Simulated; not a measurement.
# Run report: AlNH4ClF, molecular dynamics (part 1 of 3)

AlNH4ClF, computed with RKS r2SCAN-D4/def2-SVP.

It belongs to a series of runs on one base structure; here: dynamics from the highest image of the converged band. Figures and captions count atoms from 1; the log counts them from 0 in places.

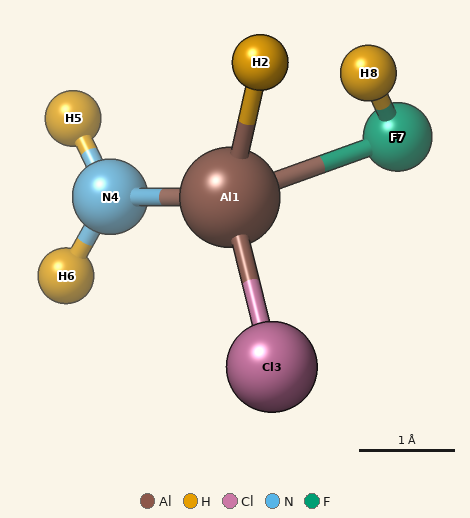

The starting structure (ball-and-stick view, seen at a tilt; atoms are numbered from 1 in the order of the input). Sticks mark near contacts. Bond lengths as drawn: Al–Cl 2.11 Å, Al–F 2.00 Å, Al–H 1.65 Å, Al–N 1.76 Å, F–H 1.00 Å and H–N 1.01 to 1.02 Å.

## Input file
```yaml
crystal:
  periodic: [false, false, false]
  atoms:
    - { symbol: Al, position_ang: [-0.035241, 0.188796, -0.043074] }
    - { symbol: H, position_ang: [0.010433, -0.25983, 1.543403] }
    - { symbol: Cl, position_ang: [1.784649, 0.150715, -1.108232] }
    - { symbol: "N", position_ang: [-1.559044, -0.01158, -0.907624] }
    - { symbol: H, position_ang: [-2.468015, -0.157927, -0.480933] }
    - { symbol: H, position_ang: [-1.647268, -0.028815, -1.918685] }
    - { symbol: F, position_ang: [0.027398, 1.888628, 1.018146] }
    - { symbol: H, position_ang: [0.049186, 1.128214, 1.673999] }
basis:
  gaussian: { orbitals: def2-SVP }
hamiltonian:
  xc: r2scan
  dispersion: d4
md:
  timestep: 0.5
  n_steps: 200
  ensemble: nve
  temperature: 300.0
  initial_velocities: maxwell_boltzmann
  seed: 3166
```

Launch command:
```bash
dft run input.yaml --threads 2 --pin off --max-ram 3072MiB --backend cpu --events-out ev --progress --plain --runs-dir out
```

## Log
```
Engine: dft, aarch64-unknown-linux-gnu
Functional definition: r2SCAN
  parameter k0 = 0.174
  parameter k1 = 0.065
  parameter a1 = 4.9479
  exchange = r2scan_x(k0 = k0, k1 = k1, a1 = a1)
  correlation = r2scan_c
940 factors; their error is unknown
mean field evaluation 1: about -23374.1801 eV, gradient 6.3e1 eV
mean field evaluation 2: about -23345.8845 eV, gradient 1.1e2 eV
mean field evaluation 4: about -23381.8427 eV, gradient 9.3e0 eV
mean field evaluation 8: about -23381.9817 eV, gradient 1.5e-1 eV
mean field evaluation 16: about -23381.9286 eV, gradient 5.5e-5 eV
mean field -23381.92863966 eV, -859.2700286669 hartree, gradient 1.4e-5 eV, S^2 0.000000; 0 other end points of the search recorded, 0 dependent functions left out
the calculation of the forces begins
reference -23381.92865020 eV, -859.2700290546 hartree; 25, 25 occupied and 59, 59 virtual orbitals, 940 factors
md step     0: t =     0.00 fs  T =   300.0 K  F+E_penalty+E_count = -23381.96302829 eV  E_kin = 0.232668 eV  conserved = -23381.73036029 eV  (27 SCF iters)
these checks for a lower state are left out or cut short: starts, cluster_reference, orbital_swaps, neighbouring_geometries, increment
940 factors; their error is unknown
mean field -23381.92309118 eV, -859.2698247643 hartree, gradient 1.1e-5 eV, S^2 0.000000; 0 other end points of the search recorded, 0 dependent functions left out
the calculation of the forces begins
reference -23381.92310173 eV, -859.2698251520 hartree; 25, 25 occupied and 59, 59 virtual orbitals, 940 factors
md step     1: t =     0.50 fs  T =   293.0 K  F+E_penalty+E_count = -23381.95746454 eV  E_kin = 0.227251 eV  conserved = -23381.73021330 eV  (32 SCF iters)
[... from here on the SCF iterations and repeated set-up lines of each step are left out, up to the last step ...]
md step     2: t =     1.00 fs  T =   274.2 K  F+E_penalty+E_count = -23381.94261544 eV  E_kin = 0.212672 eV  conserved = -23381.72994328 eV  (31 SCF iters)
md step     3: t =     1.50 fs  T =   248.7 K  F+E_penalty+E_count = -23381.92255474 eV  E_kin = 0.192902 eV  conserved = -23381.72965253 eV  (31 SCF iters)
md step     4: t =     2.00 fs  T =   222.2 K  F+E_penalty+E_count = -23381.90176899 eV  E_kin = 0.172343 eV  conserved = -23381.72942625 eV  (32 SCF iters)
md step     5: t =     2.50 fs  T =   199.2 K  F+E_penalty+E_count = -23381.88378996 eV  E_kin = 0.154474 eV  conserved = -23381.72931563 eV  (31 SCF iters)
md step     6: t =     3.00 fs  T =   181.8 K  F+E_penalty+E_count = -23381.87035548 eV  E_kin = 0.141022 eV  conserved = -23381.72933387 eV  (32 SCF iters)
md step     7: t =     3.50 fs  T =   169.9 K  F+E_penalty+E_count = -23381.86119052 eV  E_kin = 0.131734 eV  conserved = -23381.72945646 eV  (32 SCF iters)
md step     8: t =     4.00 fs  T =   160.9 K  F+E_penalty+E_count = -23381.85440968 eV  E_kin = 0.124786 eV  conserved = -23381.72962332 eV  (31 SCF iters)
md step     9: t =     4.50 fs  T =   151.8 K  F+E_penalty+E_count = -23381.84748872 eV  E_kin = 0.117740 eV  conserved = -23381.72974876 eV  (31 SCF iters)
md step    10: t =     5.00 fs  T =   140.4 K  F+E_penalty+E_count = -23381.83862346 eV  E_kin = 0.108877 eV  conserved = -23381.72974628 eV  (32 SCF iters)
md step    11: t =     5.50 fs  T =   127.0 K  F+E_penalty+E_count = -23381.82803739 eV  E_kin = 0.098460 eV  conserved = -23381.72957748 eV  (32 SCF iters)
md step    12: t =     6.00 fs  T =   115.0 K  F+E_penalty+E_count = -23381.81849113 eV  E_kin = 0.089190 eV  conserved = -23381.72930143 eV  (32 SCF iters)
md step    13: t =     6.50 fs  T =   109.9 K  F+E_penalty+E_count = -23381.81430207 eV  E_kin = 0.085231 eV  conserved = -23381.72907138 eV  (31 SCF iters)
md step    14: t =     7.00 fs  T =   116.0 K  F+E_penalty+E_count = -23381.81899205 eV  E_kin = 0.089945 eV  conserved = -23381.72904733 eV  (31 SCF iters)
md step    15: t =     7.50 fs  T =   133.6 K  F+E_penalty+E_count = -23381.83290482 eV  E_kin = 0.103632 eV  conserved = -23381.72927285 eV  (31 SCF iters)
md step    16: t =     8.00 fs  T =   158.5 K  F+E_penalty+E_count = -23381.85256534 eV  E_kin = 0.122928 eV  conserved = -23381.72963710 eV  (32 SCF iters)
md step    17: t =     8.50 fs  T =   183.6 K  F+E_penalty+E_count = -23381.87233764 eV  E_kin = 0.142378 eV  conserved = -23381.72995938 eV  (28 SCF iters)
md step    18: t =     9.00 fs  T =   202.5 K  F+E_penalty+E_count = -23381.88715222 eV  E_kin = 0.157039 eV  conserved = -23381.73011335 eV  (32 SCF iters)
md step    19: t =     9.50 fs  T =   212.0 K  F+E_penalty+E_count = -23381.89448080 eV  E_kin = 0.164397 eV  conserved = -23381.73008353 eV  (32 SCF iters)
md step    20: t =    10.00 fs  T =   212.4 K  F+E_penalty+E_count = -23381.89466502 eV  E_kin = 0.164728 eV  conserved = -23381.72993725 eV  (32 SCF iters)
md step    21: t =    10.50 fs  T =   206.5 K  F+E_penalty+E_count = -23381.88994392 eV  E_kin = 0.160178 eV  conserved = -23381.72976549 eV  (32 SCF iters)
md step    22: t =    11.00 fs  T =   197.8 K  F+E_penalty+E_count = -23381.88304857 eV  E_kin = 0.153409 eV  conserved = -23381.72963958 eV  (32 SCF iters)
md step    23: t =    11.50 fs  T =   188.8 K  F+E_penalty+E_count = -23381.87605465 eV  E_kin = 0.146461 eV  conserved = -23381.72959395 eV  (32 SCF iters)
md step    24: t =    12.00 fs  T =   180.7 K  F+E_penalty+E_count = -23381.86978959 eV  E_kin = 0.140160 eV  conserved = -23381.72962993 eV  (30 SCF iters)
md step    25: t =    12.50 fs  T =   172.9 K  F+E_penalty+E_count = -23381.86379303 eV  E_kin = 0.134073 eV  conserved = -23381.72972022 eV  (31 SCF iters)
md step    26: t =    13.00 fs  T =   163.7 K  F+E_penalty+E_count = -23381.85675407 eV  E_kin = 0.126939 eV  conserved = -23381.72981484 eV  (31 SCF iters)
md step    27: t =    13.50 fs  T =   151.5 K  F+E_penalty+E_count = -23381.84732082 eV  E_kin = 0.117471 eV  conserved = -23381.72984994 eV  (32 SCF iters)
md step    28: t =    14.00 fs  T =   135.8 K  F+E_penalty+E_count = -23381.83512134 eV  E_kin = 0.105356 eV  conserved = -23381.72976541 eV  (32 SCF iters)
md step    29: t =    14.50 fs  T =   118.8 K  F+E_penalty+E_count = -23381.82166945 eV  E_kin = 0.092126 eV  conserved = -23381.72954311 eV  (32 SCF iters)
md step    30: t =    15.00 fs  T =   104.9 K  F+E_penalty+E_count = -23381.81057489 eV  E_kin = 0.081328 eV  conserved = -23381.72924657 eV  (32 SCF iters)
md step    31: t =    15.50 fs  T =    99.9 K  F+E_penalty+E_count = -23381.80649185 eV  E_kin = 0.077471 eV  conserved = -23381.72902099 eV  (32 SCF iters)
md step    32: t =    16.00 fs  T =   108.1 K  F+E_penalty+E_count = -23381.81287882 eV  E_kin = 0.083861 eV  conserved = -23381.72901746 eV  (31 SCF iters)
md step    33: t =    16.50 fs  T =   129.5 K  F+E_penalty+E_count = -23381.82973733 eV  E_kin = 0.100458 eV  conserved = -23381.72927942 eV  (32 SCF iters)
md step    34: t =    17.00 fs  T =   159.0 K  F+E_penalty+E_count = -23381.85298389 eV  E_kin = 0.123289 eV  conserved = -23381.72969531 eV  (31 SCF iters)
md step    35: t =    17.50 fs  T =   188.3 K  F+E_penalty+E_count = -23381.87612500 eV  E_kin = 0.146052 eV  conserved = -23381.73007271 eV  (28 SCF iters)
md step    36: t =    18.00 fs  T =   210.1 K  F+E_penalty+E_count = -23381.89316923 eV  E_kin = 0.162907 eV  conserved = -23381.73026227 eV  (31 SCF iters)
md step    37: t =    18.50 fs  T =   220.1 K  F+E_penalty+E_count = -23381.90094296 eV  E_kin = 0.170714 eV  conserved = -23381.73022898 eV  (31 SCF iters)
md step    38: t =    19.00 fs  T =   218.8 K  F+E_penalty+E_count = -23381.89971672 eV  E_kin = 0.169681 eV  conserved = -23381.73003539 eV  (32 SCF iters)
md step    39: t =    19.50 fs  T =   209.6 K  F+E_penalty+E_count = -23381.89231190 eV  E_kin = 0.162527 eV  conserved = -23381.72978511 eV  (31 SCF iters)
md step    40: t =    20.00 fs  T =   197.2 K  F+E_penalty+E_count = -23381.88251781 eV  E_kin = 0.152946 eV  conserved = -23381.72957159 eV  (32 SCF iters)
md step    41: t =    20.50 fs  T =   185.9 K  F+E_penalty+E_count = -23381.87361036 eV  E_kin = 0.144157 eV  conserved = -23381.72945370 eV  (32 SCF iters)
md step    42: t =    21.00 fs  T =   177.9 K  F+E_penalty+E_count = -23381.86739322 eV  E_kin = 0.137942 eV  conserved = -23381.72945152 eV  (31 SCF iters)
md step    43: t =    21.50 fs  T =   173.2 K  F+E_penalty+E_count = -23381.86385752 eV  E_kin = 0.134306 eV  conserved = -23381.72955106 eV  (32 SCF iters)
md step    44: t =    22.00 fs  T =   169.8 K  F+E_penalty+E_count = -23381.86140652 eV  E_kin = 0.131697 eV  conserved = -23381.72970902 eV  (32 SCF iters)
md step    45: t =    22.50 fs  T =   164.7 K  F+E_penalty+E_count = -23381.85757117 eV  E_kin = 0.127715 eV  conserved = -23381.72985632 eV  (32 SCF iters)
md step    46: t =    23.00 fs  T =   155.0 K  F+E_penalty+E_count = -23381.85012582 eV  E_kin = 0.120215 eV  conserved = -23381.72991079 eV  (32 SCF iters)
md step    47: t =    23.50 fs  T =   140.0 K  F+E_penalty+E_count = -23381.83836080 eV  E_kin = 0.108550 eV  conserved = -23381.72981105 eV  (31 SCF iters)
md step    48: t =    24.00 fs  T =   121.7 K  F+E_penalty+E_count = -23381.82397581 eV  E_kin = 0.094411 eV  conserved = -23381.72956450 eV  (31 SCF iters)
md step    49: t =    24.50 fs  T =   105.2 K  F+E_penalty+E_count = -23381.81089173 eV  E_kin = 0.081620 eV  conserved = -23381.72927211 eV  (32 SCF iters)
md step    50: t =    25.00 fs  T =    96.1 K  F+E_penalty+E_count = -23381.80365659 eV  E_kin = 0.074568 eV  conserved = -23381.72908859 eV  (31 SCF iters)
md step    51: t =    25.50 fs  T =    98.0 K  F+E_penalty+E_count = -23381.80510320 eV  E_kin = 0.075983 eV  conserved = -23381.72912039 eV  (30 SCF iters)
md step    52: t =    26.00 fs  T =   110.1 K  F+E_penalty+E_count = -23381.81476326 eV  E_kin = 0.085418 eV  conserved = -23381.72934478 eV  (31 SCF iters)
md step    53: t =    26.50 fs  T =   128.4 K  F+E_penalty+E_count = -23381.82919534 eV  E_kin = 0.099563 eV  conserved = -23381.72963237 eV  (28 SCF iters)
md step    54: t =    27.00 fs  T =   147.1 K  F+E_penalty+E_count = -23381.84391941 eV  E_kin = 0.114074 eV  conserved = -23381.72984549 eV  (31 SCF iters)
md step    55: t =    27.50 fs  T =   162.0 K  F+E_penalty+E_count = -23381.85552431 eV  E_kin = 0.125604 eV  conserved = -23381.72992053 eV  (30 SCF iters)
md step    56: t =    28.00 fs  T =   171.3 K  F+E_penalty+E_count = -23381.86270714 eV  E_kin = 0.132828 eV  conserved = -23381.72987898 eV  (31 SCF iters)
md step    57: t =    28.50 fs  T =   175.7 K  F+E_penalty+E_count = -23381.86602007 eV  E_kin = 0.136233 eV  conserved = -23381.72978727 eV  (30 SCF iters)
md step    58: t =    29.00 fs  T =   176.9 K  F+E_penalty+E_count = -23381.86688461 eV  E_kin = 0.137174 eV  conserved = -23381.72971086 eV  (30 SCF iters)
md step    59: t =    29.50 fs  T =   176.5 K  F+E_penalty+E_count = -23381.86657176 eV  E_kin = 0.136884 eV  conserved = -23381.72968740 eV  (30 SCF iters)
md step    60: t =    30.00 fs  T =   175.2 K  F+E_penalty+E_count = -23381.86557549 eV  E_kin = 0.135851 eV  conserved = -23381.72972436 eV  (30 SCF iters)
md step    61: t =    30.50 fs  T =   172.3 K  F+E_penalty+E_count = -23381.86345625 eV  E_kin = 0.133649 eV  conserved = -23381.72980719 eV  (31 SCF iters)
md step    62: t =    31.00 fs  T =   166.5 K  F+E_penalty+E_count = -23381.85905818 eV  E_kin = 0.129153 eV  conserved = -23381.72990472 eV  (31 SCF iters)
md step    63: t =    31.50 fs  T =   156.1 K  F+E_penalty+E_count = -23381.85101662 eV  E_kin = 0.121047 eV  conserved = -23381.72996977 eV  (30 SCF iters)
md step    64: t =    32.00 fs  T =   140.0 K  F+E_penalty+E_count = -23381.83850656 eV  E_kin = 0.108558 eV  conserved = -23381.72994891 eV  (30 SCF iters)
md step    65: t =    32.50 fs  T =   119.0 K  F+E_penalty+E_count = -23381.82206498 eV  E_kin = 0.092260 eV  conserved = -23381.72980501 eV  (31 SCF iters)
md step    66: t =    33.00 fs  T =    96.2 K  F+E_penalty+E_count = -23381.80412967 eV  E_kin = 0.074581 eV  conserved = -23381.72954859 eV  (30 SCF iters)
md step    67: t =    33.50 fs  T =    76.8 K  F+E_penalty+E_count = -23381.78880945 eV  E_kin = 0.059546 eV  conserved = -23381.72926362 eV  (30 SCF iters)
md step    68: t =    34.00 fs  T =    66.4 K  F+E_penalty+E_count = -23381.78057423 eV  E_kin = 0.051495 eV  conserved = -23381.72907926 eV  (31 SCF iters)
md step    69: t =    34.50 fs  T =    68.6 K  F+E_penalty+E_count = -23381.78228537 eV  E_kin = 0.053189 eV  conserved = -23381.72909606 eV  (31 SCF iters)
md step    70: t =    35.00 fs  T =    83.0 K  F+E_penalty+E_count = -23381.79369300 eV  E_kin = 0.064381 eV  conserved = -23381.72931246 eV  (30 SCF iters)
md step    71: t =    35.50 fs  T =   105.5 K  F+E_penalty+E_count = -23381.81145338 eV  E_kin = 0.081827 eV  conserved = -23381.72962638 eV  (31 SCF iters)
md step    72: t =    36.00 fs  T =   129.9 K  F+E_penalty+E_count = -23381.83065658 eV  E_kin = 0.100752 eV  conserved = -23381.72990472 eV  (28 SCF iters)
md step    73: t =    36.50 fs  T =   150.6 K  F+E_penalty+E_count = -23381.84683588 eV  E_kin = 0.116774 eV  conserved = -23381.73006156 eV  (30 SCF iters)
md step    74: t =    37.00 fs  T =   164.1 K  F+E_penalty+E_count = -23381.85733118 eV  E_kin = 0.127250 eV  conserved = -23381.73008092 eV  (29 SCF iters)
md step    75: t =    37.50 fs  T =   169.7 K  F+E_penalty+E_count = -23381.86159883 eV  E_kin = 0.131601 eV  conserved = -23381.72999815 eV  (30 SCF iters)
md step    76: t =    38.00 fs  T =   168.7 K  F+E_penalty+E_count = -23381.86071495 eV  E_kin = 0.130848 eV  conserved = -23381.72986702 eV  (30 SCF iters)
md step    77: t =    38.50 fs  T =   163.5 K  F+E_penalty+E_count = -23381.85656120 eV  E_kin = 0.126826 eV  conserved = -23381.72973500 eV  (30 SCF iters)
md step    78: t =    39.00 fs  T =   156.6 K  F+E_penalty+E_count = -23381.85106390 eV  E_kin = 0.121425 eV  conserved = -23381.72963840 eV  (29 SCF iters)
md step    79: t =    39.50 fs  T =   149.6 K  F+E_penalty+E_count = -23381.84561975 eV  E_kin = 0.116022 eV  conserved = -23381.72959820 eV  (31 SCF iters)
md step    80: t =    40.00 fs  T =   143.3 K  F+E_penalty+E_count = -23381.84076703 eV  E_kin = 0.111149 eV  conserved = -23381.72961824 eV  (31 SCF iters)
md step    81: t =    40.50 fs  T =   137.3 K  F+E_penalty+E_count = -23381.83615111 eV  E_kin = 0.106473 eV  conserved = -23381.72967798 eV  (30 SCF iters)
md step    82: t =    41.00 fs  T =   130.4 K  F+E_penalty+E_count = -23381.83086887 eV  E_kin = 0.101137 eV  conserved = -23381.72973208 eV  (31 SCF iters)
md step    83: t =    41.50 fs  T =   121.8 K  F+E_penalty+E_count = -23381.82418088 eV  E_kin = 0.094456 eV  conserved = -23381.72972440 eV  (31 SCF iters)
md step    84: t =    42.00 fs  T =   111.8 K  F+E_penalty+E_count = -23381.81635312 eV  E_kin = 0.086732 eV  conserved = -23381.72962065 eV  (31 SCF iters)
md step    85: t =    42.50 fs  T =   102.7 K  F+E_penalty+E_count = -23381.80912087 eV  E_kin = 0.079674 eV  conserved = -23381.72944653 eV  (31 SCF iters)
md step    86: t =    43.00 fs  T =    97.9 K  F+E_penalty+E_count = -23381.80523574 eV  E_kin = 0.075943 eV  conserved = -23381.72929262 eV  (31 SCF iters)
md step    87: t =    43.50 fs  T =   100.3 K  F+E_penalty+E_count = -23381.80707422 eV  E_kin = 0.077814 eV  conserved = -23381.72925984 eV  (31 SCF iters)
md step    88: t =    44.00 fs  T =   110.6 K  F+E_penalty+E_count = -23381.81513600 eV  E_kin = 0.085757 eV  conserved = -23381.72937890 eV  (31 SCF iters)
md step    89: t =    44.50 fs  T =   126.4 K  F+E_penalty+E_count = -23381.82759631 eV  E_kin = 0.098015 eV  conserved = -23381.72958177 eV  (30 SCF iters)
```

Run time: the r2SCAN-D4/def2-SVP dynamics run behind this (8 atoms in its input) took 8.9 min of wall time on 2 threads of Arm Neoverse V1, with a peak memory of 0.14 GiB. The host was shared, so the time is rough. The program was a development build.
